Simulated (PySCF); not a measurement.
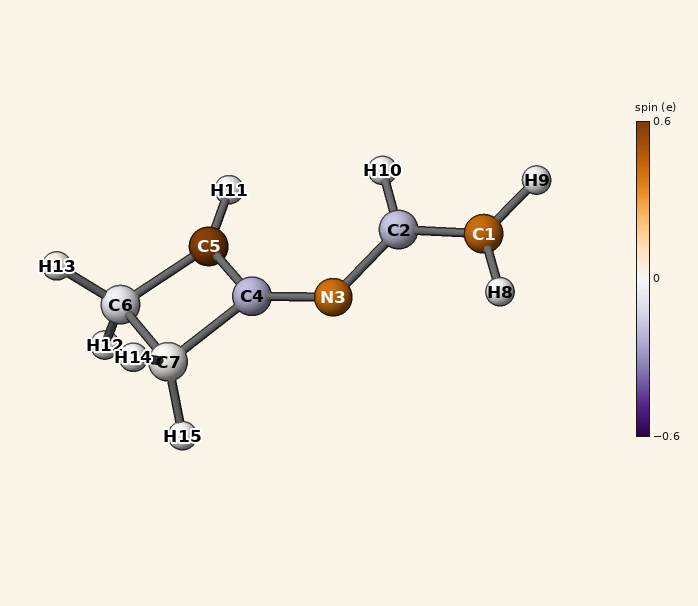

Atoms are coloured by their Mulliken spin populations. Charge 0, doublet. The geometry was computed by an optimisation with GFN2-xTB. No frequency run is at hand to confirm it as a minimum. Method: UKS B3LYP, pcH-1 on C H N, non-relativistic (PySCF 2.14.0).

Q: Which atom carries the largest spin population?

A: C5 (0.58 e).

Q: Which atom has the lowest spin population?

A: C4 (−0.20 e); a negative value comes from spin polarisation.

List the Mulliken spin populations.

```tsv
atom	value (e)
C1	0.43
C2	−0.18
N3	0.42
C4	−0.20
C5	0.58
C6	−0.05
C7	0.02
H8	−0.02
H9	−0.02
H10	0.00
H11	−0.02
H12	0.03
H13	0.03
H14	0.00
H15	−0.01
```

Mulliken values depend strongly on the basis set.

The PySCF run behind this (15 atoms in its input) took 58 s of wall time on one thread of Arm Neoverse V1, with a peak memory of 1 GiB. The host was shared, so the time is rough.
